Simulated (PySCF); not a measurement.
# C3H4N2: energy and gradient calculation

The run: energy and gradient calculation of C3H4N2, SMILES c1cn[nH]c1. Method and program: PBE0/def2-SVP, RKS (PySCF 2.14.0).

The geometry comes from this level: PBE0-D4/def2-TZVP.

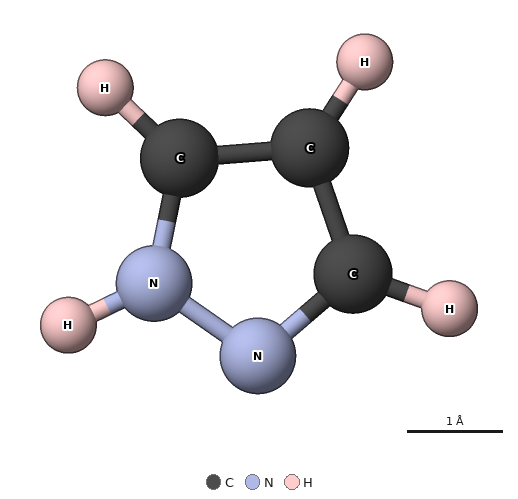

Figure 1. The structure (ball-and-stick view, seen on its broad side).

**The input (input.py)**
```python
# c1cn[nH]c1
from pyscf import gto, dft

system = gto.M(
    atom='''
C      0.536115     1.801268     0.364793
C      2.120651     0.088099    -0.904876
N      1.038310    -2.149828    -1.174710
N     -1.219346    -1.887666    -0.092615
C     -1.618494     0.439664     0.859731
H      0.905821     3.743415     0.849923
H      4.002251     0.393290    -1.631986
H     -2.406188    -3.368494    -0.063835
H     -3.359083     0.940252     1.793577
''',
    verbose=3,
    charge=0,
    unit='bohr',
    max_memory=1860,
    basis='def2-svp',
)

ks = dft.RKS(system, xc='pbe0')
ks.conv_tol = 1e-10
ks.grids.level = 5
ks.kernel()
if not ks.converged:
    ks = ks.newton().run(ks.mo_coeff, ks.mo_occ)

e_final = ks.e_tot
print('Final energy', e_final)
grad = ks.nuc_grad_method().kernel()
ks.analyze()
```

Run on 1 thread of Intel Xeon @ 2.50GHz (Skylake/Cascade Lake), 189 GiB of memory available, shared host.

Command:
```bash
OMP_NUM_THREADS=1 python input.py
```

**What the program printed**
```
converged SCF energy = -225.780025792518
Final energy -225.78002579251824
--------------- RKS gradients ---------------
         x                y                z
0 C    -0.0012511934    -0.0016684068    -0.0000060472
1 C     0.0019074106     0.0031535051     0.0002108151
2 N     0.0036078596     0.0023351488    -0.0008101396
3 N    -0.0077603416     0.0001455675     0.0034674997
4 C     0.0011460863     0.0012463345    -0.0000881086
5 H    -0.0014040651    -0.0070529345    -0.0017342301
6 H    -0.0068582993    -0.0013855695     0.0025595014
7 H     0.0044657658     0.0050837743    -0.0002714641
8 H     0.0061482430    -0.0018571396    -0.0033283169
----------------------------------------------
**** MO energy ****
MO #1   energy= -14.4668848568864  occ= 2
MO #2   energy= -14.3992640780442  occ= 2
MO #3   energy= -10.2680822673061  occ= 2
MO #4   energy= -10.2434745184826  occ= 2
MO #5   energy= -10.2250120181105  occ= 2
MO #6   energy= -1.07643538298736  occ= 2
MO #7   energy= -0.835185132999184 occ= 2
MO #8   energy= -0.798816329884674 occ= 2
MO #9   energy= -0.626975047399676 occ= 2
MO #10  energy= -0.61390550328711  occ= 2
MO #11  energy= -0.561132009709769 occ= 2
MO #12  energy= -0.46141487407095  occ= 2
MO #13  energy= -0.46066311681195  occ= 2
MO #14  energy= -0.440873396781336 occ= 2
MO #15  energy= -0.411816461933458 occ= 2
MO #16  energy= -0.299669904062686 occ= 2
MO #17  energy= -0.27411438992632  occ= 2
MO #18  energy= -0.263158814273565 occ= 2
MO #19  energy= 0.0258392130735183 occ= 0
MO #20  energy= 0.0670811716770809 occ= 0
MO #21  energy= 0.0763840298929246 occ= 0
MO #22  energy= 0.113872476397699  occ= 0
MO #23  energy= 0.128568892624004  occ= 0
MO #24  energy= 0.146366184412429  occ= 0
MO #25  energy= 0.231618198481095  occ= 0
MO #26  energy= 0.231795515119494  occ= 0
MO #27  energy= 0.282205923311383  occ= 0
MO #28  energy= 0.309362856931384  occ= 0
MO #29  energy= 0.410802242838145  occ= 0
MO #30  energy= 0.431051912982791  occ= 0
MO #31  energy= 0.439194232821988  occ= 0
MO #32  energy= 0.486206637063682  occ= 0
MO #33  energy= 0.507373207541258  occ= 0
MO #34  energy= 0.5364181772381    occ= 0
MO #35  energy= 0.554861762857453  occ= 0
MO #36  energy= 0.574628973860974  occ= 0
MO #37  energy= 0.611528458014042  occ= 0
MO #38  energy= 0.650775655595171  occ= 0
MO #39  energy= 0.684917903426728  occ= 0
MO #40  energy= 0.695225456397226  occ= 0
MO #41  energy= 0.742765719707478  occ= 0
MO #42  energy= 0.760686253440437  occ= 0
MO #43  energy= 0.783692108148033  occ= 0
MO #44  energy= 0.784025363546414  occ= 0
MO #45  energy= 0.810645726262972  occ= 0
MO #46  energy= 0.872945512005417  occ= 0
MO #47  energy= 0.878021607378543  occ= 0
MO #48  energy= 0.957776577447475  occ= 0
MO #49  energy= 0.993379844346169  occ= 0
MO #50  energy= 1.08683234251645   occ= 0
MO #51  energy= 1.15684869329931   occ= 0
MO #52  energy= 1.16932322693464   occ= 0
MO #53  energy= 1.20225051597421   occ= 0
MO #54  energy= 1.2831329311364    occ= 0
MO #55  energy= 1.3128514720529    occ= 0
MO #56  energy= 1.35142063427671   occ= 0
MO #57  energy= 1.42319358919611   occ= 0
MO #58  energy= 1.56331253603756   occ= 0
MO #59  energy= 1.61478161335944   occ= 0
MO #60  energy= 1.63967410771139   occ= 0
MO #61  energy= 1.74325719366205   occ= 0
MO #62  energy= 1.77419928552718   occ= 0
MO #63  energy= 1.80518648215982   occ= 0
MO #64  energy= 1.89891594188553   occ= 0
MO #65  energy= 1.91361229881018   occ= 0
MO #66  energy= 1.93786164953206   occ= 0
MO #67  energy= 1.96315006275412   occ= 0
MO #68  energy= 1.97442331481109   occ= 0
MO #69  energy= 1.99245261377914   occ= 0
MO #70  energy= 2.11005157771905   occ= 0
MO #71  energy= 2.14621008664413   occ= 0
MO #72  energy= 2.19515339514775   occ= 0
MO #73  energy= 2.2387603638055    occ= 0
MO #74  energy= 2.3389134383539    occ= 0
MO #75  energy= 2.34483571523199   occ= 0
MO #76  energy= 2.41604777475486   occ= 0
MO #77  energy= 2.4512856529831    occ= 0
MO #78  energy= 2.55284317642842   occ= 0
MO #79  energy= 2.65314434918107   occ= 0
MO #80  energy= 2.71422167160972   occ= 0
MO #81  energy= 2.76018014342166   occ= 0
MO #82  energy= 2.78144845477993   occ= 0
MO #83  energy= 2.84340285443734   occ= 0
MO #84  energy= 2.89036227859619   occ= 0
MO #85  energy= 2.98596305314917   occ= 0
MO #86  energy= 3.03578343971244   occ= 0
MO #87  energy= 3.1223411357467    occ= 0
MO #88  energy= 3.40862149137169   occ= 0
MO #89  energy= 3.4594162070602    occ= 0
MO #90  energy= 3.65171059168712   occ= 0
 ** Mulliken atomic charges  **
charge of    0C =     -0.19952
charge of    1C =     -0.05063
charge of    2N =     -0.23434
charge of    3N =     -0.04815
charge of    4C =     -0.07407
charge of    5H =      0.11910
charge of    6H =      0.11653
charge of    7H =      0.24864
charge of    8H =      0.12243
Dipole moment(X, Y, Z, Debye): -2.01882,  0.43921,  1.03594
```

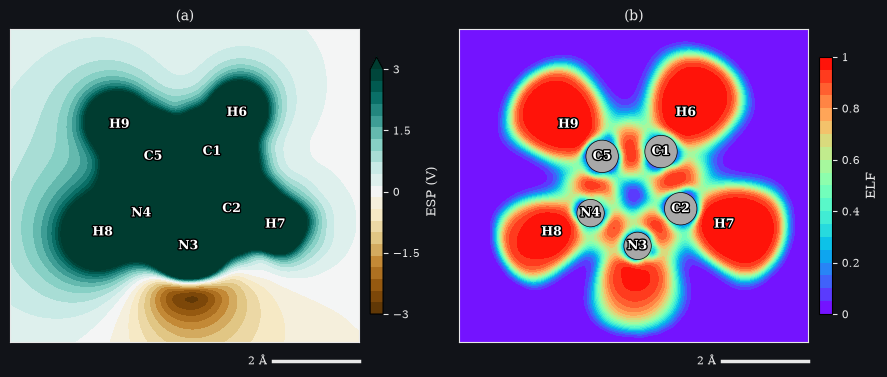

Figure 2. (a) molecular electrostatic potential; (b) electron localisation function on the molecular plane. Grey discs, where drawn, cover atomic cores. Atoms in the plane: C, N and H. N–H (1.00 Å): the ELF climbs to about 1 towards the hydrogen, as it does in any bond to H; a covalent bond by its length.

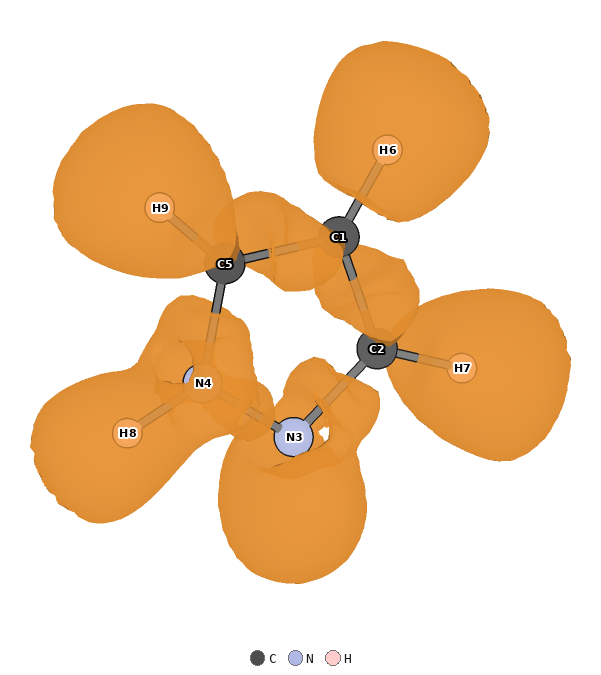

Figure 3. Isosurface of the electron localisation function at 0.75 (orange), seen at a tilt. Core shells and regions of very low density are left out. Profiles from the grid: C–N (1.32 Å): the ELF peaks at about 0.90 between the atoms (a covalent bond). N–N (1.33 Å): the ELF peaks at about 0.90 between the atoms (localised, shared-pair bonding).

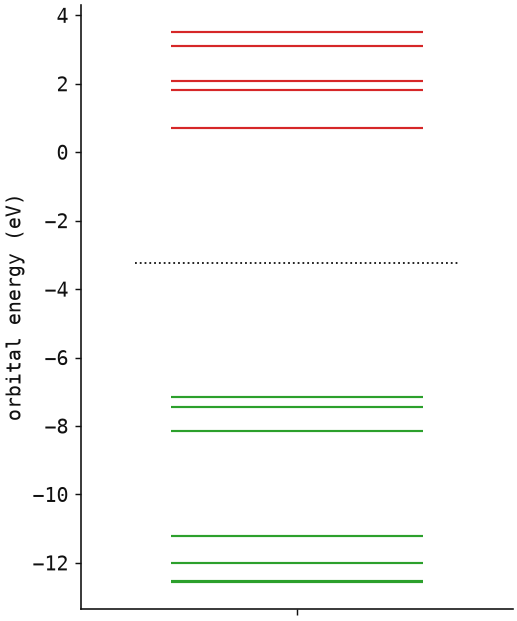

Figure 4. Orbital energies near the frontier; the dotted line parts filled from empty levels, and levels within 0.02 eV of each other stand side by side. Highest filled −7.16 eV, lowest empty 0.70 eV, 7.86 eV apart.

**Summary**

```tsv
quantity	value
outcome	converged
total energy	−225.780026 hartree
basis functions	90
largest force	0.437 eV/Å
HOMO	−7.16 eV
LUMO	0.70 eV
dipole moment	2.31 D
wall time	59 s
peak memory	0.91 GiB
```
